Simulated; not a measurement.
# Simulated STM of Pd(110)-(3x1)-Br, longbridge site, part 2 of 3

Aim: Tersoff-Hamann images and vacuum spectra of Pd(110)-(3x1)-Br, longbridge site.

Plane-wave DFT, PBE, built-in PAW (the session's first sound run).

So far. Step 2 (Relaxing the slab): The work function of the upper face is 5.26 eV.

### Step 3. Band densities for the images

This step: plane-wave DFT, PBE, built-in PAW; Tersoff-Hamann images.

In the Tersoff-Hamann model the current follows the density of the states between the Fermi level and the bias, at the tip's place. That density is a faint tail, so the mesh is dense, empty bands are added and converged tightly, and narrow windows give the spectrum.

The input, input.yaml:

```yaml
crystal:
  lattice:
    - [3.89, 0.0, 0.0]
    - [0.0, 8.2519361364, 0.0]
    - [0.0, 0.0, 24.2882991516]
  atoms:
    - { symbol: Pd, position: [0.0, 0.0, 0.3499627515] }
    - { symbol: Pd, position: [0.0, 0.33333333, 0.3499627515] }
    - { symbol: Pd, position: [0.0, 0.66666667, 0.3499627515] }
    - { symbol: Pd, position: [0.5, 0.16666667, 0.4065876588] }
    - { symbol: Pd, position: [0.5, 0.5, 0.4065876588] }
    - { symbol: Pd, position: [0.5, 0.83333333, 0.4065876588] }
    - { symbol: Pd, position: [0.0, 0.0, 0.465983046] }
    - { symbol: Pd, position: [0.0, 0.333081513, 0.4646896559] }
    - { symbol: Pd, position: [0.0, 0.666918487, 0.4646896559] }
    - { symbol: Pd, position: [0.5, 0.1651551497, 0.5250078645] }
    - { symbol: Pd, position: [0.5, 0.5, 0.5241358478] }
    - { symbol: Pd, position: [0.5, 0.8348448503, 0.5250078645] }
    - { symbol: Pd, position: [0.0, 0.0, 0.585899747] }
    - { symbol: Pd, position: [0.0, 0.3350205824, 0.5780612189] }
    - { symbol: Pd, position: [0.0, 0.6649794176, 0.5780612189] }
    - { symbol: Br, position: [0.5, 0.0, 0.6528982689] }
kpoints:
  mp_grid: { grid: [16, 8, 1] }
hamiltonian:
  xc: pbe
scf:
  occupations: { method: fermi_dirac, width: 0.05 }
  convergence: { dr2_threshold: 1.0e-09 }
  n_extra_bands: 31
efield:
  axis: 3
  dipole_correction: true
  ramp_position: 0.97
  ramp_width: 0.06
output:
  band_densities:
    - { e_range: [-0.05, 0] }
    - { e_range: [-0.4, 0] }
    - { e_range: [-1.2, 0] }
    - { e_range: [0, 0.05] }
    - { e_range: [0, 0.4] }
    - { e_range: [0, 1.2] }
    - { e_range: [-2.0, -1.8] }
    - { e_range: [-1.8, -1.6] }
    - { e_range: [-1.6, -1.4] }
    - { e_range: [-1.4, -1.2] }
    - { e_range: [-1.2, -1.0] }
    - { e_range: [-1.0, -0.8] }
    - { e_range: [-0.8, -0.6] }
    - { e_range: [-0.6, -0.4] }
    - { e_range: [-0.4, -0.2] }
    - { e_range: [-0.2, 0.0] }
    - { e_range: [0.0, 0.2] }
    - { e_range: [0.2, 0.4] }
    - { e_range: [0.4, 0.6] }
    - { e_range: [0.6, 0.8] }
    - { e_range: [0.8, 1.0] }
    - { e_range: [1.0, 1.2] }
    - { e_range: [1.2, 1.4] }
    - { e_range: [1.4, 1.6] }
    - { e_range: [1.6, 1.8] }
    - { e_range: [1.8, 2.0] }
  band_residual_tolerance: 0.0001
  dos: { projected: true, e_range: [-5, 4] }
  write_potential: true
  write_density: true
  volumetric_format: npy
```

Launch:

```
> dft run input.yaml --threads 4 --pin off --max-ram 12288MiB --backend cpu --events-out ev --progress --plain --runs-dir out
```

Numbers of over 12 decimals in the logs are rounded to 6 here.

The log of the run:

```text
[...]
Crystal: 16 atoms, lattice volume = 779.655 Å³
Basis set: ecut = 420 eV, 15263 PW (Γ)
Bands: 170, of which v1, the nominal top of the filled ones, is band 139 counted from 1 (138 counted from 0)
Symmetry: 4 space group operations
[...]
k-points: 45 of 128
[...]
SCF iter   1: F=—  HF=-107371.055168 eV  |F-HF|=—  |Δ(HF+E_count)|=         —  Δρ=7.25e-3  dr2=1.89e0  ethr=1.77e-3  p=-0.102 e·Å  D=-2.38e-2 V/Å  ΔV_dip=0.58 eV  dr2_dipole=2.24e-1  V_vac-E_F(+/−)=5.14/4.57 eV  ⟨swp⟩=8.0  Hψ=35131  notcnv=0  defer=482
[...]
SCF iter  15: F=-107370.997031 eV  HF=-107370.997031 eV  |F-HF|=2.76e-10  |Δ(HF+E_count)|=   3.49e-9  Δρ=1.76e-7  dr2=5.56e-10  ethr=1.00e-12  p=-0.072 e·Å  D=-1.66e-2 V/Å  ΔV_dip=0.40 eV  dr2_dipole=1.15e-11  V_vac-E_F(+/−)=5.26/4.86 eV  ⟨swp⟩=24.9  Hψ=38383  notcnv=0
SCF 1 converged in 15 iterations: F = -107370.997031 eV  dr2 = 5.56e-10
[...]
WARN: The output density's exchange-correlation potential varies sharply where the density is thin. Do not read a vacuum level from v_tot or v_xc, or from such a field of the output density. On a cell that repeats whose density bears no net charge and no dipole along the vacuum's axis use v_es (v_loc + v_h of the components); under efield.dipole_correction with no amplitude use v_es + v_field, which holds any externa [...]
SCF converged after 15 iterations
Free energy (F): -107370.997031 eV
[...]
Internal energy: -107370.703860 eV  (E = F + TS)
E sigma→0 (E₀):  -107370.850445 eV
Entropy (-TS):   -0.293172 eV (-18.323 meV/atom)
Fermi energy:    2.330367 eV
Dipole field:    D = -0.016614 V/Å  (p = -0.071582 e·Å, saw-weighted, corrected)
Work function:   Φ+ = 5.2647 eV   Φ− = 4.8612 eV
[...]
--- Band table (eV; the first three rows and the last of 45) ---
  k-point 0: bands = [... 135 lower, 2.1589, 2.2178, 2.2521, 2.3781, 2.3861, 2.4109, 2.4901, 2.5093, ... 27 higher]
  k-point 1: bands = [... 135 lower, 2.1768, 2.2369, 2.2989, 2.4450, 2.4630, 2.5240, 2.5418, 2.7117, ... 27 higher]
  k-point 2: bands = [... 135 lower, 2.1895, 2.2575, 2.3434, 2.3769, 2.4078, 2.5429, 2.5718, 2.7247, ... 27 higher]
  k-point 44: bands = [... 135 lower, 2.3630, 2.3636, 2.4051, 2.4527, 2.5849, 2.7939, 2.8330, 3.0947, ... 27 higher]
--- Band densities, each state counted as filled ---
  window                                       electrons  max residual (eV)  cut levels
  e_range: [-0.05, 0]                           1.656250             2.7e-6           0
  e_range: [-0.4, 0]                           16.265625             2.7e-6           0
  e_range: [-1.2, 0]                           43.515625             2.7e-6           0
  e_range: [0, 0.05]                            2.125000             8.1e-6           0
  e_range: [0, 0.4]                             8.015625             1.6e-5           0
  e_range: [0, 1.2]                            11.468750             3.3e-5           0
  e_range: [-2, -1.8]                           7.406250             2.1e-6           0
  e_range: [-1.8, -1.6]                         5.562500             2.1e-6           0
  e_range: [-1.6, -1.4]                         7.093750             2.2e-6           0
  e_range: [-1.4, -1.2]                         6.437500             2.1e-6           0
  e_range: [-1.2, -1]                           7.156250             2.1e-6           0
  e_range: [-1, -0.8]                           5.984375             2.2e-6           0
  e_range: [-0.8, -0.6]                         6.250000             2.2e-6           0
  e_range: [-0.6, -0.4]                         7.859375             2.2e-6           0
  e_range: [-0.4, -0.2]                         8.750000             2.2e-6           0
  e_range: [-0.2, 0]                            7.515625             2.7e-6           0
  e_range: [0, 0.2]                             5.953125             9.3e-6           0
  e_range: [0.2, 0.4]                           2.062500             1.6e-5           0
  e_range: [0.4, 0.6]                           0.578125             1.8e-5           0
  e_range: [0.6, 0.8]                           1.000000             3.3e-5           0
  e_range: [0.8, 1]                             0.906250             2.1e-5           0
  e_range: [1, 1.2]                             0.968750             3.1e-5           0
  e_range: [1.2, 1.4]                           0.671875             2.7e-5           0
  e_range: [1.4, 1.6]                           0.718750             2.6e-5           0
  e_range: [1.6, 1.8]                           0.812500             1.7e-5           0
  e_range: [1.8, 2]                             1.140625             2.6e-5           0
```

It took 5.2 min on 4 threads of Arm Neoverse V2, shared host; peak memory 6.8 GiB; 20 min of CPU time.

The column dr2 measures how far the density is from self-consistency, as an energy; F and HF (Harris–Foulkes) agree once it is small.

This step gave:

```
energy at zero smearing        : -107370.8504 eV
work function, upper face      : 5.265 eV
work function, lower face      : 4.861 eV
dipole along the normal        : -0.07158 e·Å
decay constant at -0.05 V      : 1.284 Å⁻¹
decay constant at -0.4 V       : 1.294 Å⁻¹
decay constant at -1.2 V       : 1.324 Å⁻¹
decay constant at +0.05 V      : 1.274 Å⁻¹
decay constant at +0.4 V       : 1.245 Å⁻¹
decay constant at +1.2 V       : 1.169 Å⁻¹
step between the vacuum levels : 0.4035 eV
```

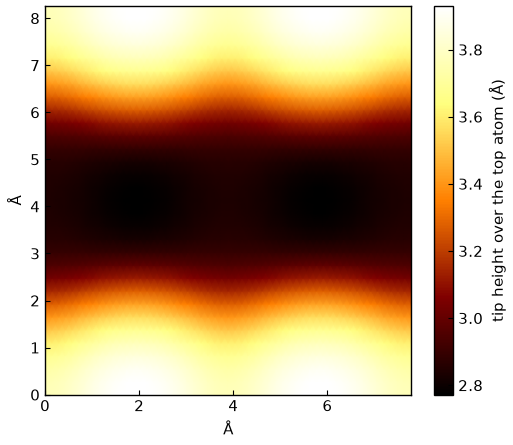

Tip height over the top atom over a1 and a2. Constant current at the density 1.292e-05 e/Å^3, sample bias +1.2 V. The cell is repeated, with its origin at the lower left corner.

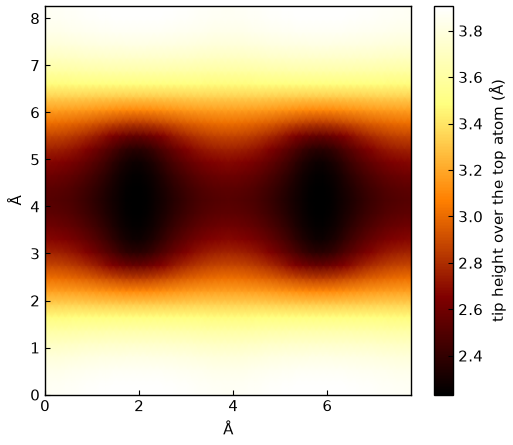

Tip height over the top atom over a1 and a2. Constant current at the density 1.917e-07 e/Å^3, sample bias -0.05 V. The cell is repeated, with its origin at the lower left corner.

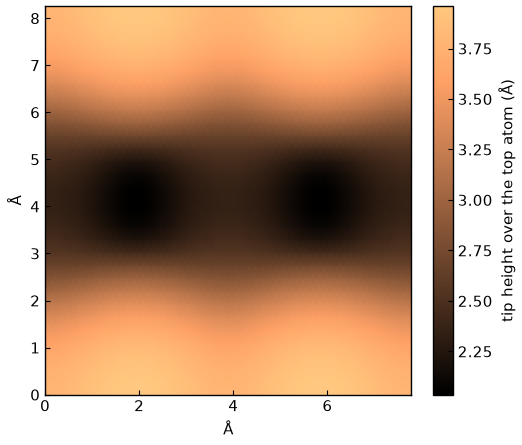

Tip height over the top atom over a1 and a2. Constant current at the density 3.773e-06 e/Å^3, sample bias -0.4 V. The cell is repeated, with its origin at the lower left corner.

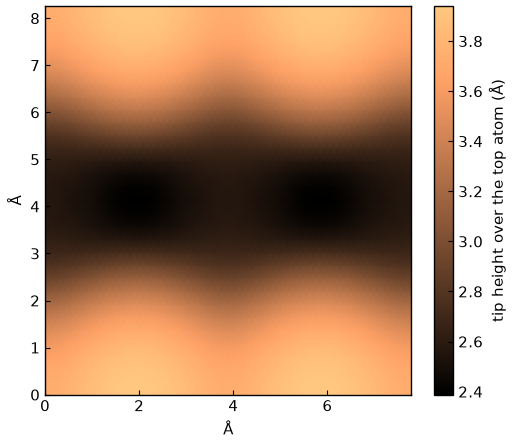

Tip height over the top atom over a1 and a2. Constant current at the density 6.683e-06 e/Å^3, sample bias -1.2 V. The cell is repeated, with its origin at the lower left corner.

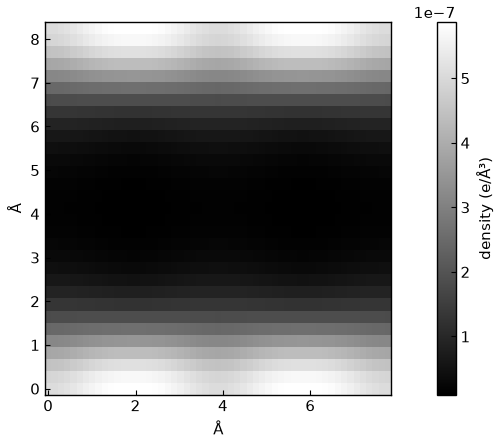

Density over a1 and a2. Constant height 3.5 Å over the top atom, sample bias -0.05 V. The cell is repeated, with its origin at the lower left corner.

Local density of states 4 A over the top atom against energy, zero at the Fermi level; values in e/(Å³ eV):

```
energy (eV)  mean over the cell  over Br (atom 16)  over Pd (atom 13)
      -1.90              8.3e-7             3.1e-6             1.3e-6
      -1.70              1.1e-6             3.8e-6             1.8e-6
      -1.50              1.8e-6             6.7e-6             3.1e-6
      -1.30              1.7e-6             6.0e-6             3.3e-6
      -1.10              1.0e-6             3.4e-6             2.0e-6
      -0.90              7.1e-7             1.9e-6             9.6e-7
      -0.70              4.9e-7             1.3e-6             7.1e-7
      -0.50              1.5e-6             4.8e-6             2.5e-6
      -0.30              3.1e-6             1.1e-5             6.3e-6
      -0.10              2.1e-6             6.8e-6             4.5e-6
      -0.03              1.1e-6             3.0e-6             2.7e-6
       0.03              6.5e-6             2.1e-5             1.5e-5
       0.10              2.9e-6             9.5e-6             6.6e-6
       0.30              4.8e-6             1.5e-5             1.1e-5
       0.50              9.2e-7             3.2e-6             1.8e-6
       0.70              4.9e-6             1.1e-5             7.7e-6
       0.90              3.6e-6             8.0e-6             5.2e-6
       1.10              3.0e-6             7.9e-6             4.9e-6
       1.30              3.6e-6             9.9e-6             7.1e-6
       1.50              3.3e-6             9.6e-6             6.1e-6
       1.70              4.2e-6             1.2e-5             8.7e-6
       1.90              3.9e-6             1.3e-5             7.0e-6
```

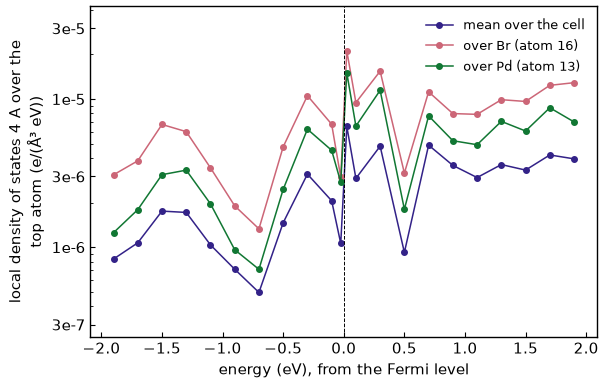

Local density of states 4 A over the top atom against energy.

States from 0 to 0.05 eV. Planar mean of the window's density against height over the top atom:

```
height over the top atom (Å)  planar mean of the window's density (e/Å³)
                        1.50                                      1.6e-4
                        1.75                                      8.7e-5
                        2.00                                      4.8e-5
                        2.25                                      2.6e-5
                        2.50                                      1.4e-5
                        2.75                                      7.7e-6
                        3.00                                      4.1e-6
                        3.25                                      2.2e-6
                        3.50                                      1.2e-6
                        3.75                                      6.2e-7
                        4.00                                      3.3e-7
                        4.25                                      1.7e-7
                        4.50                                      9.1e-8
                        4.75                                      4.8e-8
                        5.00                                      2.5e-8
                        5.25                                      1.3e-8
                        5.50                                      7.1e-9
                        5.75                                      3.7e-9
                        6.00                                      2.0e-9
                        6.25                                      1.1e-9
                        6.50                                     5.6e-10
                        6.75                                     2.9e-10
```

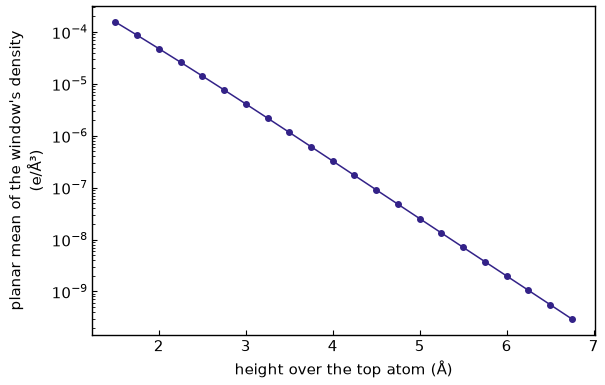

Planar mean of the window's density against height over the top atom.

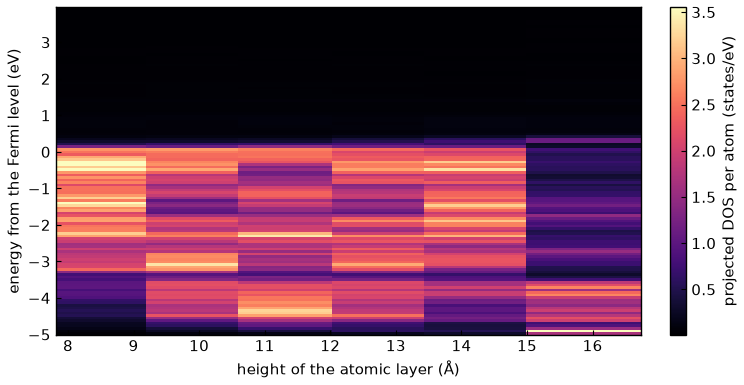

Projected DOS per atom over height of the atomic layer and energy from the Fermi level. Layers: Pd3 Pd3 Pd3 Pd3 Pd3 Br from below.

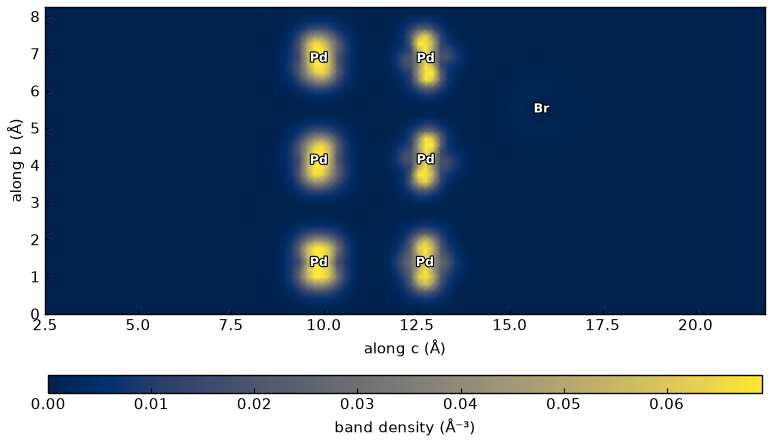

Band density in the cb plane at fractional x = 0.500, with atoms of Pd and Br within 0.2 Å of it. The map starts off the cell's origin, so that atoms lie inside it. The far vacuum is left out of the map.

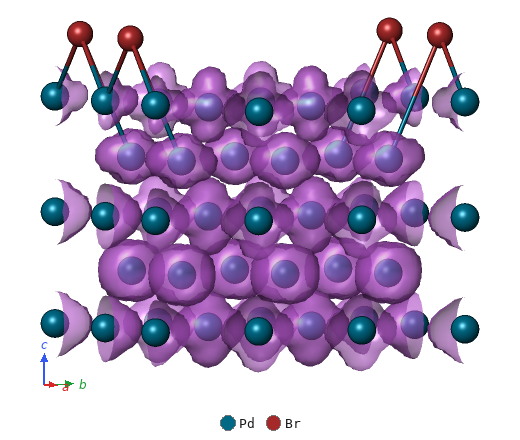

Surface of band density = 0.014 Å⁻³, which holds about 70 % of the integral of its size. 2×1×1 cells are drawn.

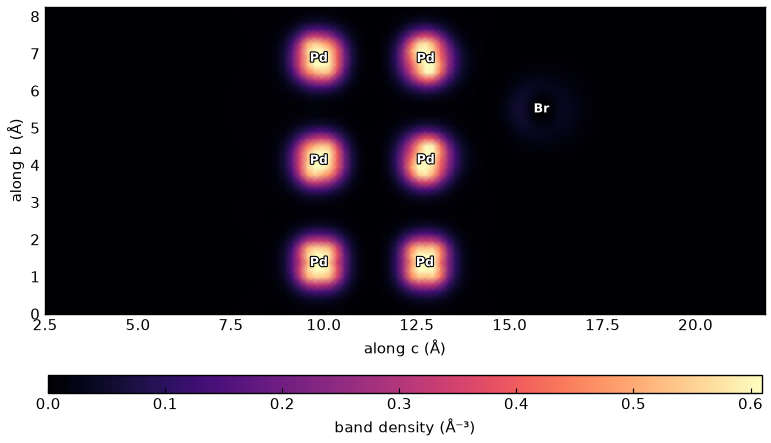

Band density in the cb plane at fractional x = 0.500, with atoms of Pd and Br within 0.2 Å of it. The map starts off the cell's origin, so that atoms lie inside it. The far vacuum is left out of the map.

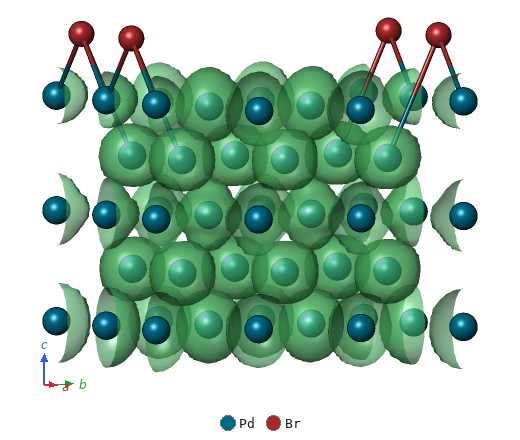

Surface of band density = 0.12 Å⁻³, which holds about 70 % of the integral of its size. 2×1×1 cells are drawn.

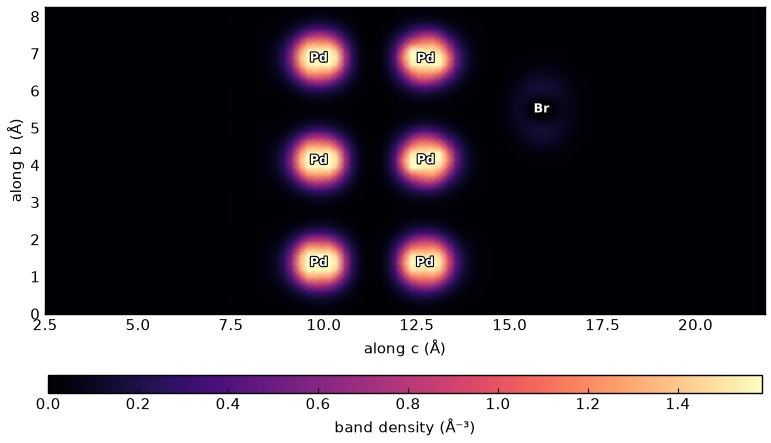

Band density in the cb plane at fractional x = 0.500, with atoms of Pd and Br within 0.2 Å of it. The map starts off the cell's origin, so that atoms lie inside it. The far vacuum is left out of the map.

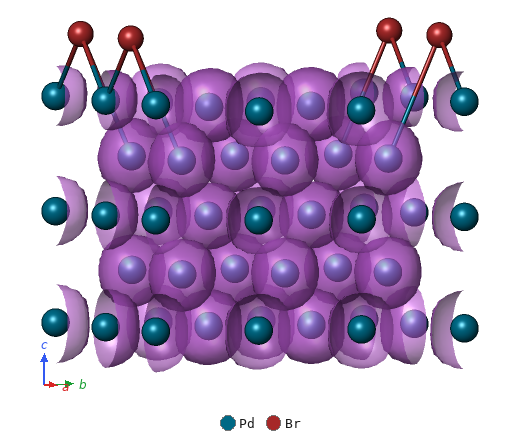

Surface of band density = 0.27 Å⁻³, which holds about 70 % of the integral of its size. 2×1×1 cells are drawn.

By hand: a state at energy E under a flat barrier decays with κ = 0.512 √(barrier in eV) Å⁻¹. For the window at +0.05 V the mean barrier is 5.26 − (+0.03) = 5.24 eV, so κ = 1.17 Å⁻¹ for states at the zone centre; the fit gives 1.27 Å⁻¹. It is larger, as for states with momentum along the surface, which decay faster.

Over the biases and setpoints the corrugation runs from 1.2 to 2.1 Å.

(Part 2 of 3 ends here.)

[Logs are printed without paths, hosts, clocks, repeated set-up lines and the standing remarks that a program may print on its own settings, such as how far it seeks lower states.]

[Hosts, paths, dates, database ids (printed as entryN), source tags and the programs' standing remarks are cut or masked in the printed files.]
